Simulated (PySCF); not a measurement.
# C₇H₇NO: what the fields show

The calculation's input:

```
{"job": {"kind": "nmr", "xc": "PBE0", "basis": "pcSseg-1", "pop": false}, "charge": 0, "multiplicity": 1}
C     -0.929800    -0.136800     1.776000
C     -0.538300     0.285600     0.368100
C     -1.585000     0.073600    -0.725300
C     -0.297200     1.758000     0.406900
N     -0.254100     2.901300     0.479200
C      0.597100    -0.482600    -0.155100
C      1.624700    -0.604900    -1.030900
C      1.280200    -1.751400    -0.223700
O      1.461400    -2.875800     0.126500
H     -1.614000     0.555800     2.212500
H     -1.414900    -1.113100     1.730000
H      0.004600    -0.201500     2.459100
H     -1.169800     0.267300    -1.674900
H     -1.964900    -0.955000    -0.702300
H     -2.453100     0.645300    -0.417100
H      2.176700     0.014000    -1.674700
```

Run with:

```sh
OMP_NUM_THREADS=1 python probes_run.py task.json out
```

Geometry: GFN2-xTB, MD frame at 250 fs, 200 K.

Level of theory: PySCF, PBE0/pcSseg-1, SCF density, gas phase, non-relativistic.

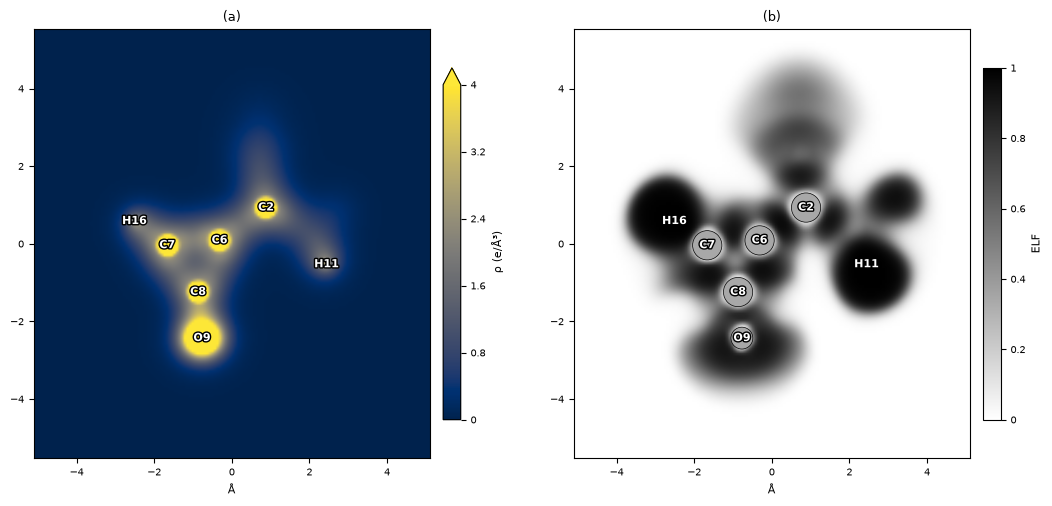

Figure 1. (a) total electron density; (b) electron localisation function on the plane of atoms C7, C8 and O9. Grey discs cover the atomic cores in the ELF map.

**What does the map show?**

- The section cuts through C, O and H sites.
- C–O (1.19 Å): ρ at the midpoint is about 3.3 e/Å³; the ELF peaks at about 0.85 between the atoms: a multiple bond.
- C–C (1.36 Å): ρ at the midpoint is about 2.1 e/Å³; the ELF peaks at about 0.85 between the atoms; a covalent bond.
- C–H (1.05 Å): the density is about 2.1 e/Å³ at the midpoint; the ELF climbs to about 1 towards the hydrogen, as it does in any bond to H (a covalent bond by its length).
- C–C (1.44 Å): the density is about 1.8 e/Å³ at the midpoint; the ELF peaks at about 0.80 between the atoms, as expected for localised, covalent bonding.
- C–C (1.47 Å): ρ at the midpoint is about 1.8 e/Å³; the ELF peaks at about 0.95 between the atoms, as expected for localised, covalent bonding.
- The ELF also peaks beside O9, away from the bonds: lone-pair regions.

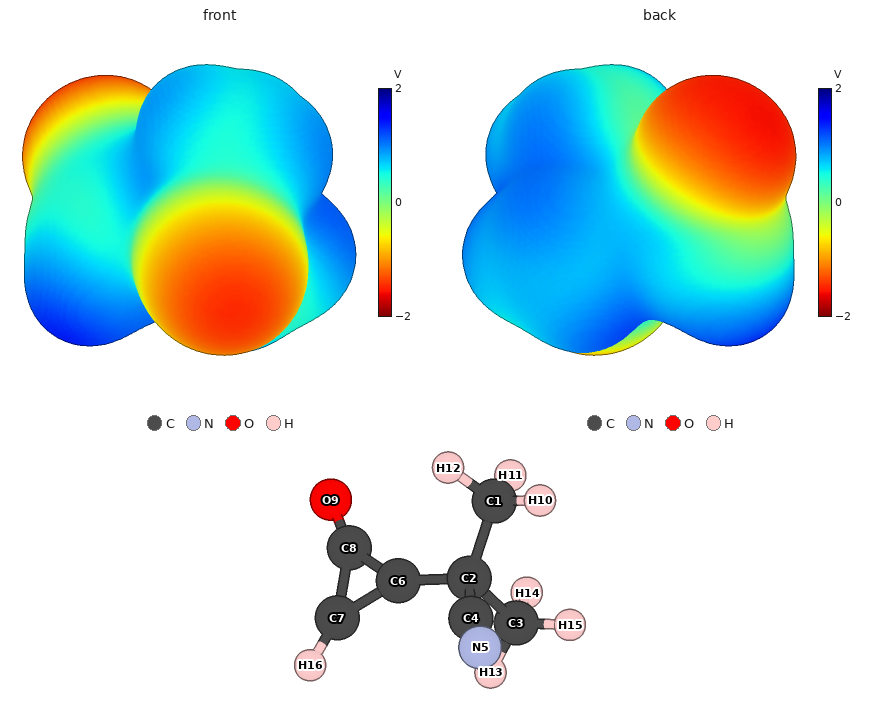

Figure 2. The electrostatic potential painted on the density surface at 0.001 e/bohr³, seen from the front and from behind; the colour scale runs from red (negative) to blue (positive). The bare structure is drawn below in the same view.

**Which sites attract a positive test charge, and which a negative one?**

A positive charge is drawn to the negative regions and a negative charge to the positive ones. The most negative region (about −1.6 V) lies over O9, the most positive (about +1.3 V) over H16. O9 is a likely acceptor of a hydrogen bond.

Time and hardware: the PBE0/pcSseg-1 NMR shielding run behind this (16 atoms in its input) needed 27 s (wall time) on one thread of AMD EPYC 7R13, with a peak memory of 0.84 GiB. The host was shared with other jobs, which can slow a run.
